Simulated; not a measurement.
# The band structure of Ga₂STe monolayer

Ga₂STe monolayer; a = 3.849 Å in the plane. These bands were computed with PBE (a plane-wave cutoff of 420 eV and 12 × 12 × 1 k-points). Zero is the top of the valence band.

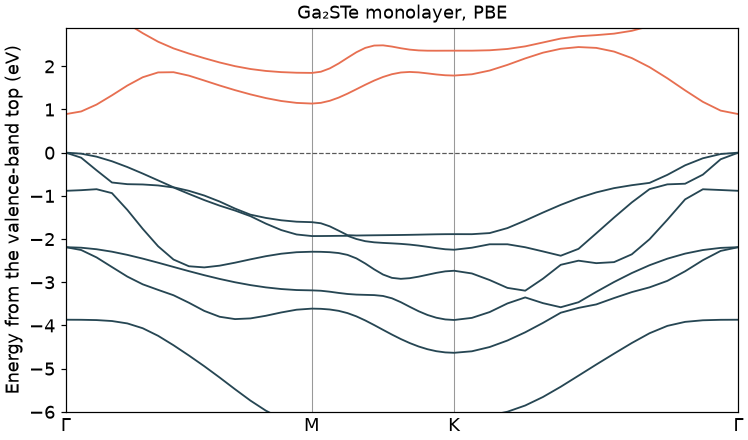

## Questions

1. Where on the path is the highest filled state?
2. Where is the bottom of the conduction band?
3. Is the gap on this path direct, and how large is it?

## Answers

1. At Γ.
2. At Γ.
3. Direct, 0.89 eV.

Spin–orbit coupling is left out.

The run (SCF, bands and DOS, PBE-D3(BJ), Ga2TeS, 4 atoms, k-mesh 12×12×1, cutoff 420 eV) took 18 s on 2 threads of Arm Neoverse V2, shared host.
